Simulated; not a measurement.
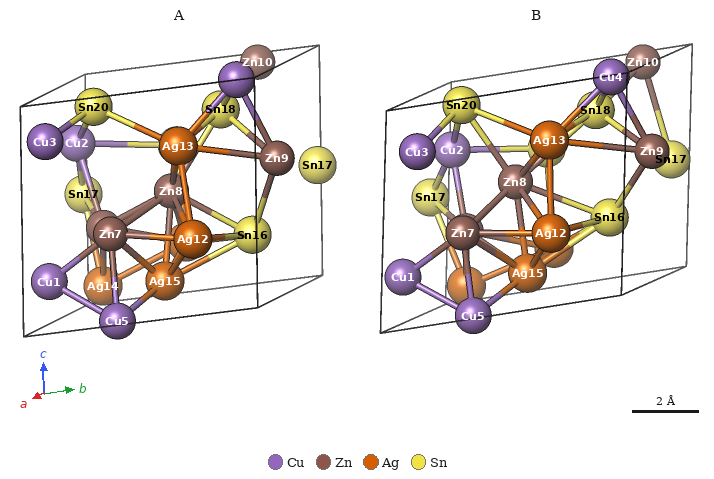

Two geometries of crystalline ZnCuAgSn (a generated structure, set up in P1) (coarse preliminary run), drawn at one scale. One is the start of a relaxation, the other its converged end. The picture is a ball-and-stick view of the cell of the calculation (origin shifted), seen slightly off an axis.

All numbers below come from an electronic-structure code, DFT PBE, scalar-relativistic, plane waves, PAW. Set-up: plane-wave cutoff 420 eV; k-point mesh 3 × 3 × 3; occupations gaussian; smearing width 0.1 eV; no spin polarisation; cell and atoms relaxed; force threshold 0.04 eV/Å; at most 25 steps.

Q: Which geometry has the lower energy?

A: Structure B is the relaxed one. Case: elements placed on the bcc lattice at random, relaxed further on a centred mesh. The largest move relative to the cell is that of a Zn atom, 0.69 Å roughly along [1 −2 1]. By element the largest moves are Zn 0.69 Å, Sn 0.44 Å, Cu 0.35 Å, Ag 0.34 Å. Cell: a 7.087 → 7.121 Å (+0.5 %), b 7.345 → 7.610 Å (+3.6 %), c 7.144 → 6.952 Å (−2.7 %), α 81.7° → 77.2°, β 87.1° → 85.1°, γ 95.1° → 94.6°. Volume −0.5 %. Among the contacts that change: Cu–Zn 2.696 → 3.432 Å, Ag–Zn 2.968 → 3.660 Å, Sn–Zn 3.548 → 2.888 Å, Ag–Sn 3.044 → 3.573 Å. The space group stays P1 (No. 1). Over 6 accepted moves (7 points after the start) the energy falls by 17.4 meV per atom. The largest force component goes from 0.24 to 0.034 eV/Å. The pressure goes from 0.12 to −0.06 GPa. At 1 point the geometry stayed and the basis and grid were re-selected for the new cell (energy shift of less than 0.05 meV per atom at most each time). Cost: 3 min on 4 threads of Intel(R) Xeon(R) 6975P-C (Granite Rapids), with other jobs on the host, peak memory 2.2 GiB.
